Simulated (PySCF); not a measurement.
**C4H12F2Si2 (SMILES CC[C@](F)(C[SiH3])[SiH2]F): density, localisation and related maps**

```xyz
20

C    -1.5681    1.6699   -0.6588
C    -0.9838    1.2237    0.6739
C    -0.1193   -0.0370    0.5632
F     0.2865   -0.3197    1.8928
C     1.1451    0.2073   -0.2541
Si    2.5557   -1.0349    0.0676
Si   -1.1122   -1.5882    0.0018
F    -1.0091   -1.6613   -1.6075
H    -0.7800    1.9296   -1.3611
H    -2.1745    0.8813   -1.1007
H    -2.1958    2.5464   -0.5142
H    -1.7917    1.0225    1.3824
H    -0.3725    2.0267    1.0969
H     1.5180    1.2129   -0.0370
H     0.8794    0.1888   -1.3112
H     2.9189   -1.0438    1.4816
H     3.6957   -0.5863   -0.7386
H     2.1436   -2.3728   -0.3658
H    -2.5338   -1.4481    0.2803
H    -0.5070   -2.8062    0.5054
```

Geometry: GFN2-xTB.

These are results of PBE0/pcSseg-1, SCF density, gas phase, non-relativistic (PySCF), not measurements.

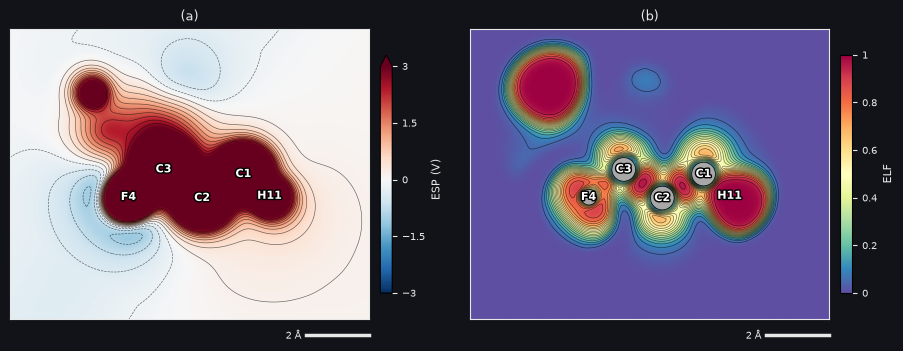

Figure 1. (a) electrostatic potential; (b) electron localisation function on the plane of atoms C2, C1 and H11. Grey discs cover the atomic cores in the ELF map.

Question: What does the map show?

Answer: Atoms in the plane: C, F and H. C–F (1.42 Å): the ELF peaks at about 0.80 between the atoms (a shared but strongly polarised pair). C–C (1.52 Å): the ELF peaks at about 0.95 between the atoms; a covalent bond. C–H (1.09 Å): the ELF climbs to about 1 towards the hydrogen, as it does in any bond to H; an ordinary covalent bond to hydrogen. The ELF also peaks beside F4, away from the bonds: lone-pair regions. In this plane, outside the dense part of the molecule, the potential is most negative (−1.1 V) near F4.

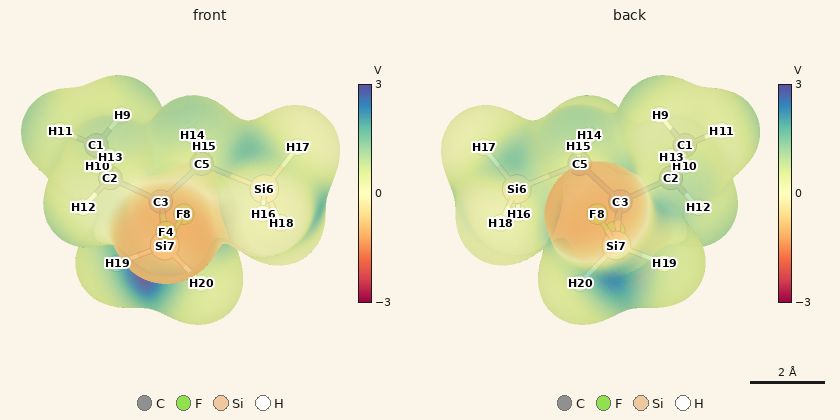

Figure 2. The electrostatic potential painted on the density surface at 0.004 e/bohr³, seen from the front and from behind; the colour scale runs from red (negative) to blue (positive).

Question: Where is the surface potential most negative and most positive?

Answer: The most negative region (about −1.1 V) lies over F4 and F8, the most positive (about +2.5 V) over Si7.

Time and hardware: the PBE0/pcSseg-1 NMR shielding run behind this (20 atoms in its input) took 45 s of wall time on one thread of Arm Neoverse V1, with a peak memory of 0.96 GiB. The host was shared with other jobs, which can slow a run.
